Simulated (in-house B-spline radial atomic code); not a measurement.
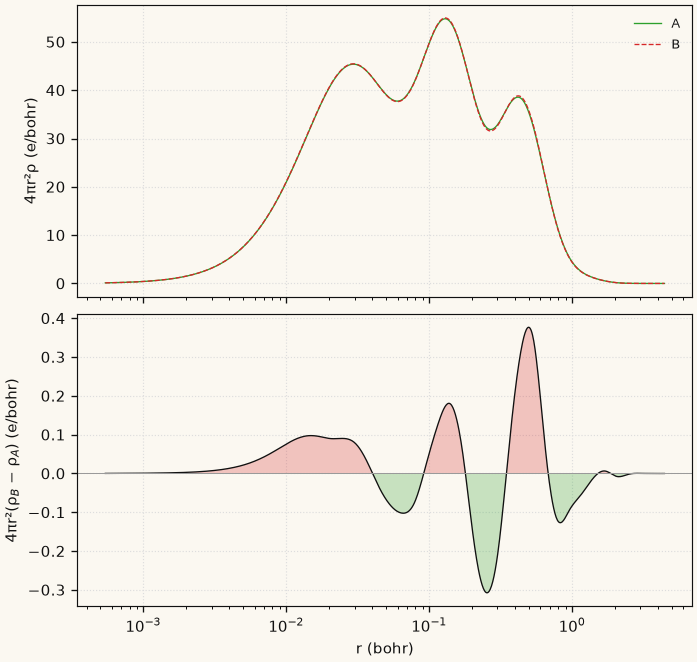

The rubidium ion Rb⁸⁺ in [Ar] 3d10 4s1 (high spin) was computed by two methods: LDA (VWN5); M06-L. Both runs are non-relativistic, spin-polarised and spherical. Computed with an in-house B-spline radial code.

The plot shows both radial densities and the radial density of run B less that of run A; on the logarithmic r axis, areas aren't charges.

A is LDA (VWN5) and B is M06-L.

### Where does the charge move between the methods?

B holds 0.091 electrons more than A where the difference is positive (most at r = 0.50 bohr) and as many fewer where it is negative (most at r = 0.25 bohr), out of 29 electrons.

Cost: of two timed runs behind this, the shorter took 0.22 s of wall time and the longer 0.33 s, on one thread (processor not recorded).
